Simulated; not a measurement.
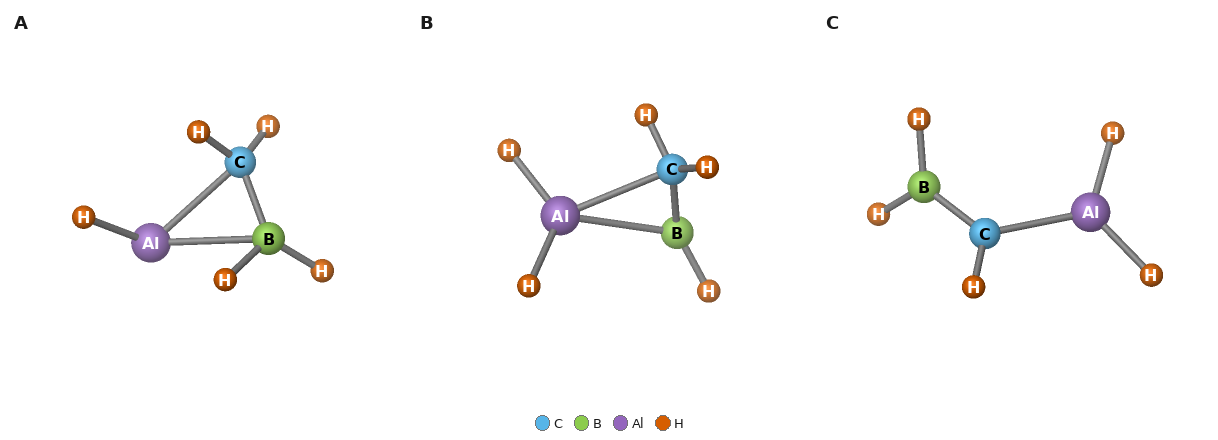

3 stationary structures of one formula. The species is neutral and a spin doublet. Geometries: PBE-D4/def2-SVP. Electronic energies: PBE-D4/def2-SVP, without zero-point energy. No frequency run is at hand to confirm each as a minimum. Each is one conformer, not always the lowest.

> Rank them by energy, lowest first.

A is lowest (C1); B lies 15.1 kcal/mol above it (C1), C lies 19.9 kcal/mol above it (C1).

Time and hardware: 3 timed runs behind this (inputs of 8 atoms) took 18 to 35 s of wall time each, on 2 threads of Arm Neoverse V1. The hosts were shared, so the times are rough. The program was a development build.
